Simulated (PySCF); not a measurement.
CH5F3P4Si (SMILES FC(F)(F)P1PP([SiH3])P1)

```xyz
14

F    -2.9790   -0.1461   -1.6799
C    -2.5044    0.1188   -0.4576
F    -1.8086    1.2670   -0.5577
F    -3.5515    0.3767    0.3297
P    -1.5140   -1.3363    0.2154
P    -0.2683   -0.2013    1.6151
P     1.4215   -1.1933    0.5764
Si    2.6522    0.6454    0.0895
P     0.1542   -1.3542   -1.2561
H    -0.3986   -1.1537    2.6308
H     3.4425    0.8801    1.2964
H     1.7920    1.7941   -0.2189
H     3.4650    0.2798   -1.0714
H     0.0962    0.0224   -1.5338
```

Geometry: GFN2-xTB.

Method: wB97X-D/def2-SVPD, SCF density, gas phase (PySCF).

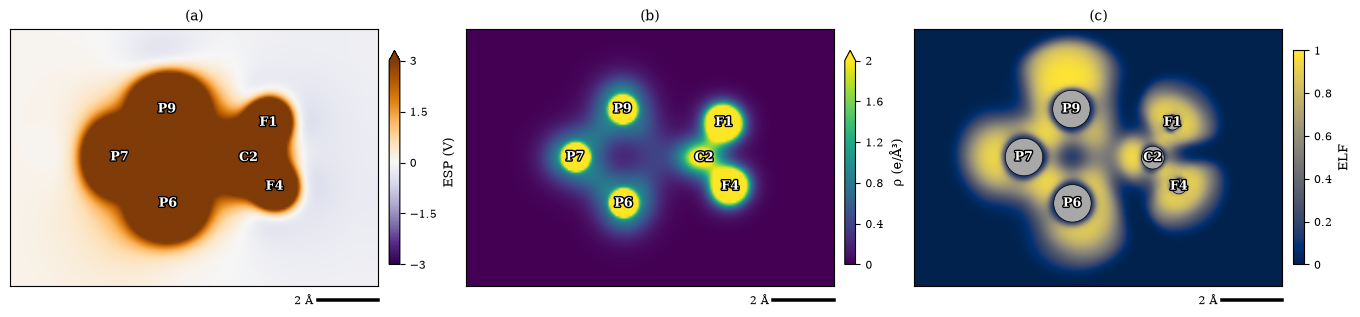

Figure 1. (a) molecular electrostatic potential; (b) electron density; (c) ELF on the plane of atoms P6, P7 and P9. Grey discs cover the atomic cores in the ELF map.

**Describe what can be read from this map.**

The plane passes through F, C and P nuclei. C–F (1.34 Å): ρ is about 2.4 e/Å³ halfway; the ELF peaks at about 0.85 between the atoms; a shared but strongly polarised pair. P–P (2.22 Å): the density is about 0.78 e/Å³ at the midpoint; the ELF peaks at about 0.90 between the atoms: a shared electron pair. P–P (2.23 Å): the density is about 0.76 e/Å³ at the midpoint; the ELF peaks at about 0.90 between the atoms; localised, covalent bonding. The ELF also peaks beside P6, F4, P7, F1 and P9, away from the bonds: lone-pair regions. In this plane, outside the dense part of the molecule, the potential is most negative (−0.5 V) near F4.

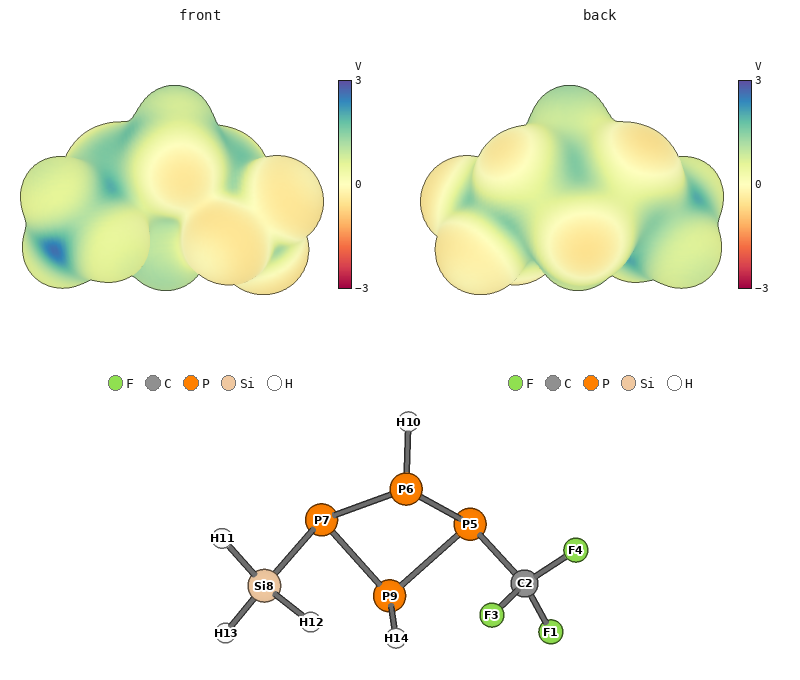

Figure 2. The electrostatic potential painted on the density surface at 0.004 e/bohr³, seen from the front and from behind; the colour scale runs from red (negative) to blue (positive). The bare structure is drawn below in the same view.

**Which sites attract a positive test charge, and which a negative one?**

A positive charge is drawn to the negative regions and a negative charge to the positive ones. The most negative region (about −0.5 V, or −12 kcal/mol for a unit charge) lies over F3, F4, P7 and P9, the most positive (about +2.3 V, or +53 kcal/mol for a unit charge) over Si8.

Time and hardware: the TDDFT wB97X-D/def2-SVPD run behind this (14 atoms in its input) needed 2.3 min (wall time) on one thread of Arm Neoverse N1, with a peak memory of 1.1 GiB. The host was shared with other jobs, which can slow a run.
